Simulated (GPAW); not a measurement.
## Work function of 1T-VS2 monolayer at several levels

Wanted: work functions and dipole of 1T-VS2 monolayer, with the cost of each level.

Program: GPAW 26.7.0. Level of theory: GPAW, PAW setups; layer in a repeated cell with vacuum, relaxation of atoms and in-plane cell, in the first sound run; inputs show where later runs differ. Results are calculated unless marked as measured.

### Step 1. Starting point

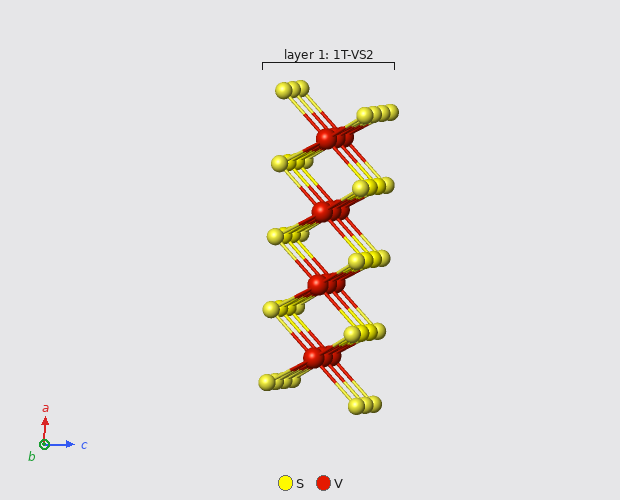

Start, viewed from the side, with the c axis across the page; sulfur yellow, vanadium red. 3×2×1 cells are drawn. Some periodic images of atoms are drawn too.

The cell holds 3 atoms: 2 S and 1 V. Its edges and angles: a = 3.170 Å, b = 3.170 Å, c = 21.248 Å, α = 90.0°, β = 90.0°, γ = 120.0°. Vacuum lies along c.

### Step 2. Relaxation

Forces are removed first; all later runs use this geometry.

Contents of run.py:

```python
import json
import numpy as np
from ase import Atoms
from ase.filters import FrechetCellFilter
from ase.optimize import BFGS
from gpaw import GPAW, PW

slab = Atoms(
    ['S', 'V', 'S'],
    positions=[
        [1.58500, 0.91510, 9.00000],
        [0.00000, 0.00000, 10.62425],
        [-0.00000, 1.83020, 12.24849]],
    cell=[[3.17, 0.0, 0.0], [-1.585, 2.7453, 0.0], [0.0, 0.0, 21.2485]],
    pbc=[True, True, True],
    magmoms=[0.0, 1.0, 0.0])

slab.calc = GPAW(mode=PW(600), xc='PBE', kpts={'size': (12, 12, 1), 'gamma': True},
                 occupations={'name': 'fermi-dirac', 'width': 0.05}, nbands='160%',
                 convergence={'density': 1e-05}, maxiter=200,
                 symmetry={'tolerance': 1e-3}, txt='slab.txt')
result = {}
# The in-plane cell is free; stress needs a cell that repeats along all three vectors
path = []
opt = BFGS(FrechetCellFilter(slab, mask=[1, 1, 0, 0, 0, 1]), maxstep=0.2)
opt.attach(lambda: path.append((slab.get_potential_energy(), slab.positions.tolist(), slab.get_forces().tolist())))
result['relaxed'] = bool(opt.run(fmax=0.02, steps=45))
result['path'] = path
result['cell'] = slab.cell.tolist()
print('in-plane lattice', slab.cell.cellpar().round(4)[[0, 1, 5]])
energy = slab.get_potential_energy()
fermi = slab.calc.get_fermi_level()
v = slab.calc.get_electrostatic_potential().mean((0, 1)) - fermi
n = slab.calc.get_pseudo_density().mean((0, 1))
L = slab.cell[2, 2]
z = np.arange(len(v)) * L / len(v)
low, high = slab.positions[:, 2].min(), slab.positions[:, 2].max()
below, above = np.interp([low - 6.8, high + 6.8], z, v)
slopes = [np.interp(x, z, np.gradient(v, z)) for x in (low - 6.8, high + 6.8)]
eps = np.array([[slab.calc.get_eigenvalues(k, s) for k in range(len(slab.calc.get_ibz_k_points()))]
                for s in range(slab.calc.get_number_of_spins())]) - fermi
top, bottom = eps[eps < 0].max(), eps[eps > 0].min()
dipole = slab.get_dipole_moment()[2]
print(f'energy {energy:.4f} eV, Fermi level {fermi:.4f} eV, dipole {dipole:.5f} e A')
print(f'potential 6.8 A off the faces, from the Fermi level: lower {below:.4f} eV, upper {above:.4f} eV')
print(f'slope of the potential there: lower {slopes[0]:.5f}, upper {slopes[1]:.5f} eV/A')
print(f'nearest levels on the mesh: {top:.4f} and {bottom:.4f} eV')
print('magnetic moment', round(slab.get_magnetic_moment(), 3))
result.update(energy=energy, fermi=fermi, dipole=dipole, below=below, above=above, slopes=slopes, edges=[top, bottom],
              z=z.tolist(), v=v.tolist(), n=n.tolist(), positions=slab.positions.tolist(),
              forces=slab.get_forces(apply_constraint=False).tolist(), moments=slab.get_magnetic_moments().tolist())
json.dump(result, open('result.json', 'w'))
```

Started as:

```bash
$ OMP_NUM_THREADS=1 OPENBLAS_NUM_THREADS=1 python run.py
```

The program printed:

```text
Step          Energy          fmax
BFGS:    0      -18.994246        1.792880
BFGS:    1      -19.084639        1.508682
BFGS:    2      -19.239467        0.541755
BFGS:    3      -19.257629        0.244531
BFGS:    4      -19.260146        0.236801
BFGS:    5      -19.271835        0.075979
BFGS:    6      -19.272617        0.022507
BFGS:    7      -19.272705        0.001989
in-plane lattice [  3.1912   3.1912 120.    ]
energy -19.2645 eV, Fermi level -2.1390 eV, dipole -0.00006 e A
potential 6.8 A off the faces, from the Fermi level: lower 5.5232 eV, upper 5.5235 eV
slope of the potential there: lower -0.00005, upper -0.00008 eV/A
nearest levels on the mesh: -0.0691 and 0.0043 eV
magnetic moment 0.352
```

Run time: 9.5 min. Hardware: 1 thread of INTEL XEON PLATINUM 8581C at 2.30GHz (Emerald Rapids), shared host; peak memory 0.6 GiB.

This step gave:

| Property | Result |
| --- | --- |
| dipole along the normal | -5.89e-5 e·Å |
| levels nearest the Fermi level on the mesh | -0.06910, 0.004298 eV from the Fermi level |
| site moments | -0.02204, 0.3606, -0.02204 μB |
| sum of the site moments | 0.3165 μB |

Electrostatic potential energy of an electron (without an applied field's), less the Fermi level, planar mean against z:

```
z (Å)  electrostatic potential energy of an electron (without an applied field's), less the Fermi level, planar mean (eV)
    0                                                                                                                5.52
    2                                                                                                                5.52
    4                                                                                                                5.52
    6                                                                                                                5.52
    8                                                                                                                4.20
   10                                                                                                               -6.07
   12                                                                                                               -17.8
   14                                                                                                                5.40
   16                                                                                                                5.52
   18                                                                                                                5.52
   20                                                                                                                5.52
```

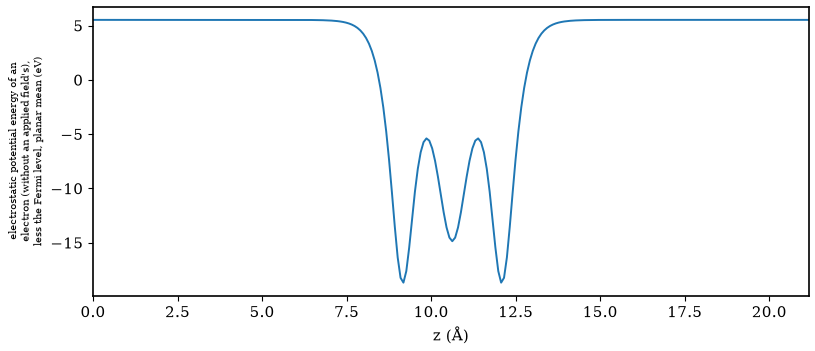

Electrostatic potential energy of an electron (without an applied field's), less the Fermi level, planar mean against z.

Table of pseudo valence density, planar mean by z:

```
z (Å)  pseudo valence density, planar mean (e/Å³)
    6                                      1.4e-4
    8                                      0.0744
   10                                       0.503
   12                                       0.424
   14                                     0.00688
   16                                      1.4e-5
```

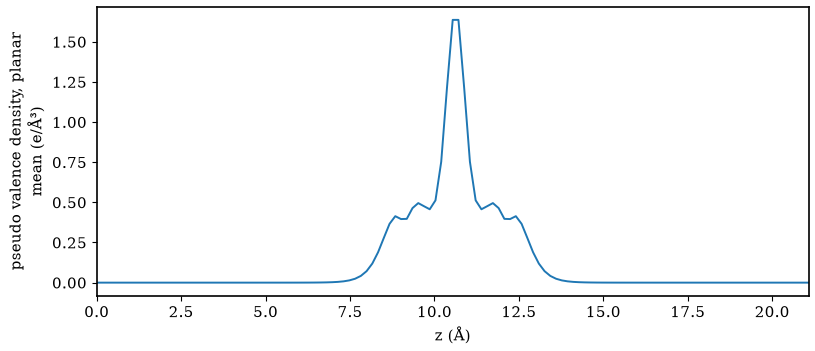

Pseudo valence density, planar mean, plotted against z.

Site moment by atom:

```
atom  site moment (μB)
  S1            -0.022
  V2             0.361
  S3            -0.022
```

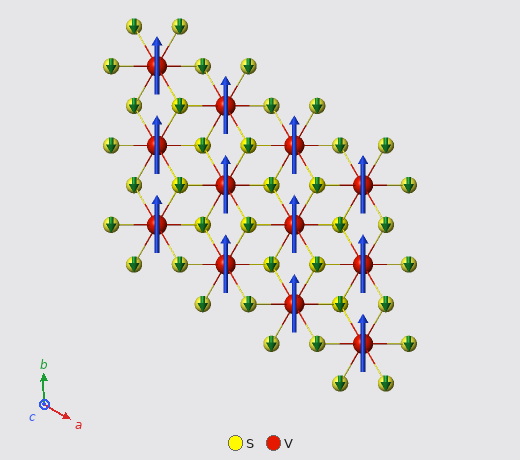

Site moment as arrows, the longest 0.361 μB. Up and down stand for the sign. Arrows give size and sign along the axis of quantisation, drawn up and down the page. Each arrow also spans its atom, so small moments look longer than they are. The two directions have two colours. 3×2×1 cells are drawn. Some periodic images of atoms are drawn too.

The relaxation lowered the energy of the cell by 0.279 eV (energies extrapolated to zero smearing; the optimiser's log prints free energies). The largest force left on a free atom is 0.0020 eV/Å.

### Step 3. The slab's potential

With the geometry fixed, the planar mean of the potential gives the vacuum level on each side.

This step: GPAW, PAW setups; slab in vacuum (GPAW 26.7.0).

The cell differs from the one that the last finished run ended in (c 21.248 → 20.945 Å).

Edit run.py of step 2 so:

```diff
@@ -3,4 +3,2 @@
 from ase import Atoms
-from ase.filters import FrechetCellFilter
-from ase.optimize import BFGS
 from gpaw import GPAW, PW
@@ -10,22 +8,15 @@
     positions=[
-        [1.58500, 0.91510, 9.00000],
-        [0.00000, 0.00000, 10.62425],
-        [-0.00000, 1.83020, 12.24849]],
-    cell=[[3.17, 0.0, 0.0], [-1.585, 2.7453, 0.0], [0.0, 0.0, 21.2485]],
-    pbc=[True, True, True],
+        [1.59560, 0.92122, 9.00000],
+        [-0.00000, -0.00000, 10.47235],
+        [0.00000, 1.84243, 11.94468]],
+    cell=[[3.19119, 0.0, 0.0], [-1.5956, 2.76365, 0.0], [0.0, 0.0, 20.9447]],
+    pbc=[True, True, False],
     magmoms=[0.0, 1.0, 0.0])
 
-slab.calc = GPAW(mode=PW(600), xc='PBE', kpts={'size': (12, 12, 1), 'gamma': True},
+slab.calc = GPAW(mode=PW(400), xc='PBE', kpts={'size': (12, 12, 1), 'gamma': True},
                  occupations={'name': 'fermi-dirac', 'width': 0.05}, nbands='160%',
                  convergence={'density': 1e-05}, maxiter=200,
+                 poissonsolver={'dipolelayer': 'xy'},
                  symmetry={'tolerance': 1e-3}, txt='slab.txt')
 result = {}
-# The in-plane cell is free; stress needs a cell that repeats along all three vectors
-path = []
-opt = BFGS(FrechetCellFilter(slab, mask=[1, 1, 0, 0, 0, 1]), maxstep=0.2)
-opt.attach(lambda: path.append((slab.get_potential_energy(), slab.positions.tolist(), slab.get_forces().tolist())))
-result['relaxed'] = bool(opt.run(fmax=0.02, steps=45))
-result['path'] = path
-result['cell'] = slab.cell.tolist()
-print('in-plane lattice', slab.cell.cellpar().round(4)[[0, 1, 5]])
 energy = slab.get_potential_energy()
```

The program printed:

```text
energy -19.2252 eV, Fermi level -2.0905 eV, dipole -0.00013 e A
potential 6.8 A off the faces, from the Fermi level: lower 5.5232 eV, upper 5.5258 eV
slope of the potential there: lower 0.00002, upper -0.00002 eV/A
nearest levels on the mesh: -0.0660 and 0.0072 eV
magnetic moment 0.347
```

Run time: 37 s. Hardware: 1 thread; peak memory 0.24 GiB.

This step gave:

```
dipole along the normal                    : -1.32e-4 e·Å
levels nearest the Fermi level on the mesh : -0.06604, 0.007236 eV from the Fermi level
upper work function                        : 5.526 eV
lower work function                        : 5.523 eV
site moments                               : -0.02175, 0.3554, -0.02175 μB
sum of the site moments                    : 0.3119 μB
```

Electrostatic potential energy of an electron (without an applied field's), less the Fermi level, planar mean against z:

```
z (Å)  electrostatic potential energy of an electron (without an applied field's), less the Fermi level, planar mean (eV)
    0                                                                                                                5.52
    2                                                                                                                5.52
    4                                                                                                                5.52
    6                                                                                                                5.52
    8                                                                                                                3.37
   10                                                                                                               -8.13
   12                                                                                                               -18.0
   14                                                                                                                5.45
   16                                                                                                                5.53
   18                                                                                                                5.53
   20                                                                                                                5.53
```

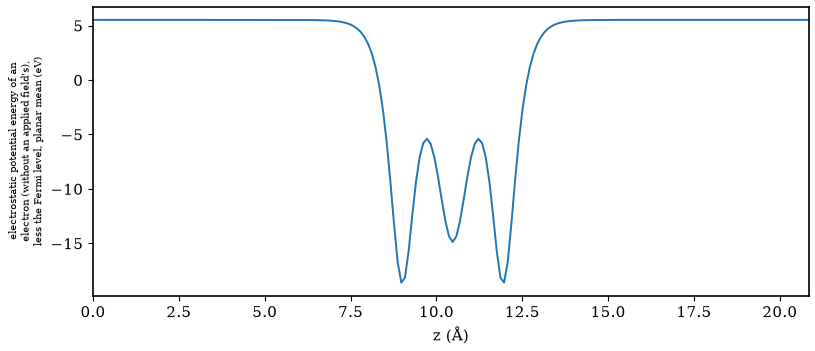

Electrostatic potential energy of an electron (without an applied field's), less the Fermi level, planar mean, plotted against z.

Table of pseudo valence density, planar mean by z:

```
z (Å)  pseudo valence density, planar mean (e/Å³)
    4                                           0
    6                                      2.2e-4
    8                                       0.121
   10                                       0.692
   12                                       0.391
   14                                     0.00434
   16                                      9.0e-6
```

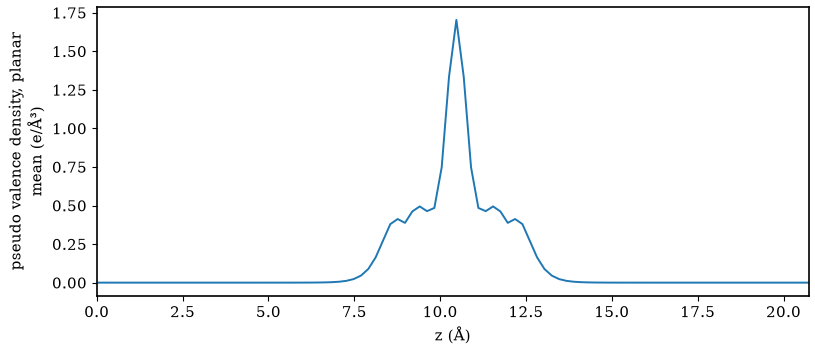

Pseudo valence density, planar mean against z.

The potential is flat to 1.6e-5 eV/Å where it is read, so the vacuum is wide enough.

### Step 4. Self-consistent run: xc = "RPBE"

The same geometry under RPBE, to see how far the functional moves the levels against the vacuum.

Edit run.py of step 3 so:

```diff
@@ -15,3 +15,3 @@
 
-slab.calc = GPAW(mode=PW(400), xc='PBE', kpts={'size': (12, 12, 1), 'gamma': True},
+slab.calc = GPAW(mode=PW(400), xc='RPBE', kpts={'size': (12, 12, 1), 'gamma': True},
                  occupations={'name': 'fermi-dirac', 'width': 0.05}, nbands='160%',
```

The program printed:

```text
energy -18.1040 eV, Fermi level -1.9927 eV, dipole -0.00013 e A
potential 6.8 A off the faces, from the Fermi level: lower 5.4272 eV, upper 5.4299 eV
slope of the potential there: lower 0.00002, upper -0.00002 eV/A
nearest levels on the mesh: -0.0223 and 0.0008 eV
magnetic moment 0.553
```

The job ended after 32 s (1 thread; peak memory 0.24 GiB).

This step gave:

- levels nearest the Fermi level on the mesh: -0.02227, 7.91e-4 eV from the Fermi level
- upper work function: 5.430 eV
- lower work function: 5.427 eV
- site moments: -0.03275, 0.5593, -0.03275 μB
- sum of the site moments: 0.4938 μB

Table of electrostatic potential energy of an electron (without an applied field's), less the Fermi level, planar mean by z:

```
z (Å)  electrostatic potential energy of an electron (without an applied field's), less the Fermi level, planar mean (eV)
    0                                                                                                                5.43
    2                                                                                                                5.43
    4                                                                                                                5.43
    6                                                                                                                5.42
    8                                                                                                                3.28
   10                                                                                                               -8.25
   12                                                                                                               -18.1
   14                                                                                                                5.35
   16                                                                                                                5.43
   18                                                                                                                5.43
   20                                                                                                                5.43
```

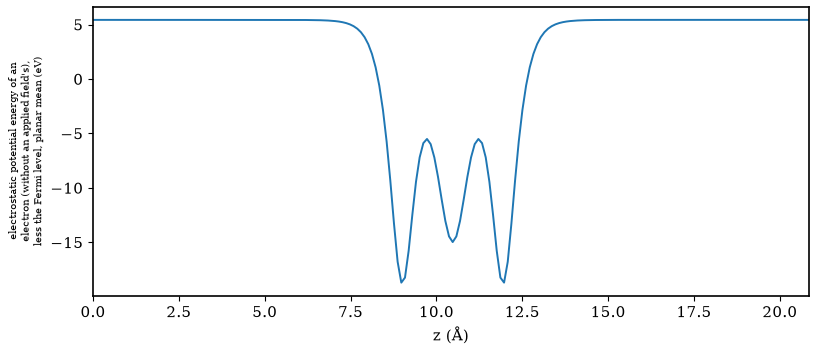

Electrostatic potential energy of an electron (without an applied field's), less the Fermi level, planar mean, plotted against z.

The pseudo valence density, planar mean by z:

```
z (Å)  pseudo valence density, planar mean (e/Å³)
    5                                      1.2e-5
    6                                      2.3e-4
    7                                     0.00507
    8                                       0.121
    9                                       0.395
   10                                       0.692
   11                                       0.623
   12                                       0.391
   13                                       0.101
   14                                     0.00434
   15                                      2.0e-4
   16                                      9.8e-6
```

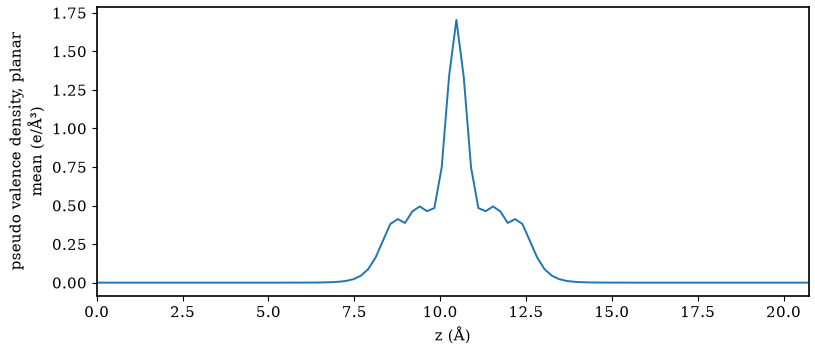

Pseudo valence density, planar mean, plotted against z.

Site moment by atom:

```
atom  site moment (μB)
  S1            -0.033
  V2             0.559
  S3            -0.033
```

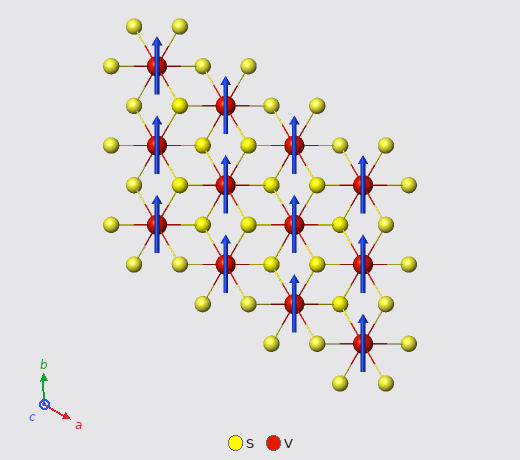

Site moment as arrows, the longest 0.559 μB. Up and down stand for the sign. Arrows give size and sign along the axis of quantisation, drawn up and down the page. 3×2×1 cells are drawn. Some periodic images of atoms are drawn too.

Force by atom:

```
atom  x (eV/Å)  y (eV/Å)  z (eV/Å)   size
  S1     0.000     0.000    -0.249  0.249
  V2     0.000     0.000     0.000  0.000
  S3     0.000     0.000     0.249  0.249
```

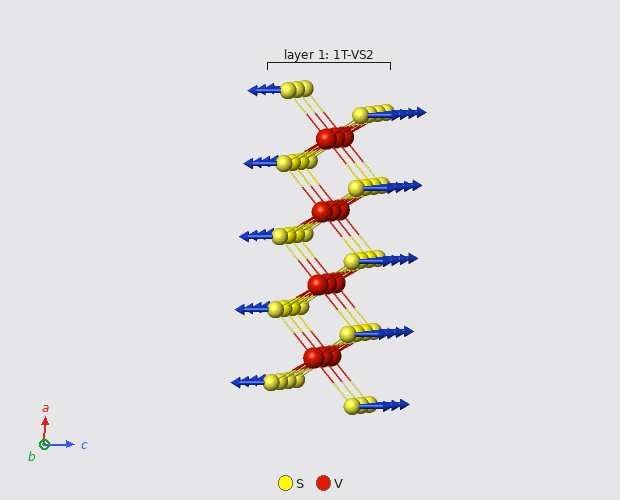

Force as arrows, the longest 0.249 eV/Å. 3×2×1 cells are drawn. Some periodic images of atoms are drawn too.

The upper face's work function is 5.430 eV, against 5.526 eV in the first plane-wave PBE run at this geometry.

### Step 5. Self-consistent run: xc = "vdW-DF2"

The same geometry under vdW-DF2, to see how far the functional moves the levels against the vacuum (the van der Waals functionals take revPBE setups).

Edit run.py of step 4 so:

```diff
@@ -15,3 +15,3 @@
 
-slab.calc = GPAW(mode=PW(400), xc='RPBE', kpts={'size': (12, 12, 1), 'gamma': True},
+slab.calc = GPAW(mode=PW(400), xc='vdW-DF2', kpts={'size': (12, 12, 1), 'gamma': True},
                  occupations={'name': 'fermi-dirac', 'width': 0.05}, nbands='160%',
```

The program printed:

```text
energy -116.4039 eV, Fermi level -2.3671 eV, dipole -0.00013 e A
potential 6.8 A off the faces, from the Fermi level: lower 5.8893 eV, upper 5.8919 eV
slope of the potential there: lower 0.00001, upper -0.00001 eV/A
nearest levels on the mesh: -0.0052 and 0.0043 eV
magnetic moment 0.497
```

Run time: 45 s. Hardware: 1 thread; peak memory 0.36 GiB.

This step gave:

```yaml
dipole_along_the_normal: -1.33e-4 e·Å
levels_nearest_the_fermi_level_on_the_mesh: -0.005205, 0.004252 eV from the Fermi level
upper_work_function: 5.892 eV
lower_work_function: 5.889 eV
site_moments: -0.02546, 0.4955, -0.02546 μB
sum_of_the_site_moments: 0.4445 μB
```

The electrostatic potential energy of an electron (without an applied field's), less the Fermi level, planar mean by z:

```
z (Å)  electrostatic potential energy of an electron (without an applied field's), less the Fermi level, planar mean (eV)
    0                                                                                                                5.89
    2                                                                                                                5.89
    4                                                                                                                5.89
    6                                                                                                                5.88
    8                                                                                                                3.58
   10                                                                                                               -8.24
   12                                                                                                               -18.0
   14                                                                                                                5.80
   16                                                                                                                5.89
   18                                                                                                                5.89
   20                                                                                                                5.89
```

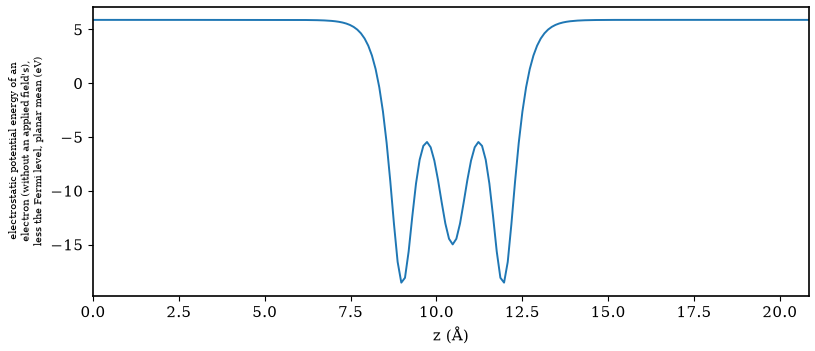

Electrostatic potential energy of an electron (without an applied field's), less the Fermi level, planar mean against z.

The upper face's work function is 5.892 eV, against 5.526 eV in the first plane-wave PBE run at this geometry.

(Part 1 of 2 ends here.)

[Logs are printed without paths, hosts, clocks, repeated set-up lines and the standing remarks that a program may print on its own settings, such as how far it seeks lower states.]

[Hosts, paths, dates, database ids (printed as entryN), source tags and the programs' standing remarks are cut or masked in the printed files.]
